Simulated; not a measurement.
# Bands of Bi₂Te₂Se quintuple layer bilayer along high-symmetry lines in an electric field

Bi₂Te₂Se quintuple layer bilayer; a = 4.281 Å in the plane. A PBE calculation by the program (a plane-wave cutoff of 420 eV and 12 × 12 × 1 k-points). The field stands at right angles to the layer. Each panel has its zero at its own valence-band top.

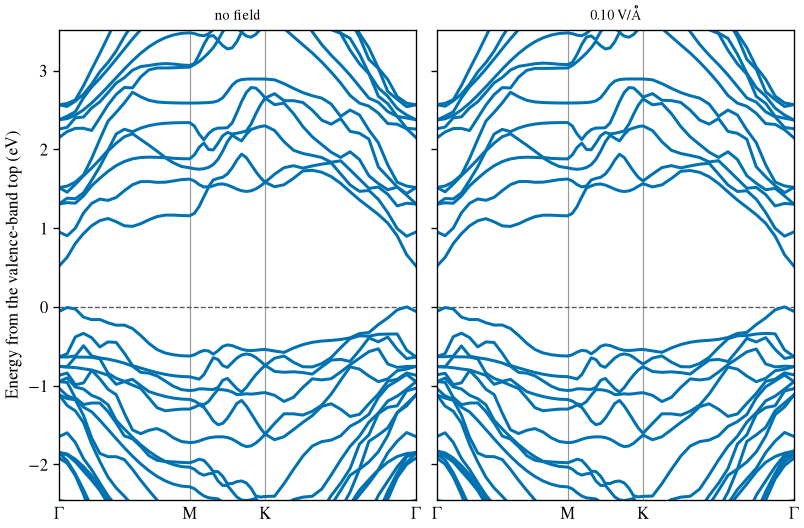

| field | gap on the path (eV) | smallest vertical gap (eV) | valence top | conduction bottom |
| --- | --- | --- | --- | --- |
| no field | 0.52 | 0.58 | between Γ and K (about 6 % of the way from Γ) | Γ |
| 0.10 V/Å | 0.52 | 0.57 | between Γ and K (about 6 % of the way from Γ) | Γ |

The gap on this path changes by less than 0.01 eV. Spin–orbit coupling is left out.

Run times and hardware (PBE-D4, Bi2Te2Se, 10 atoms, k-mesh 12×12×1, cutoff 420 eV), all on 4 threads of Intel Xeon Platinum 8488C (Sapphire Rapids), shared host:

| run | wall time |
| --- | --- |
| SCF, bands and DOS | 1.7 min |
| SCF and bands | 61 s |
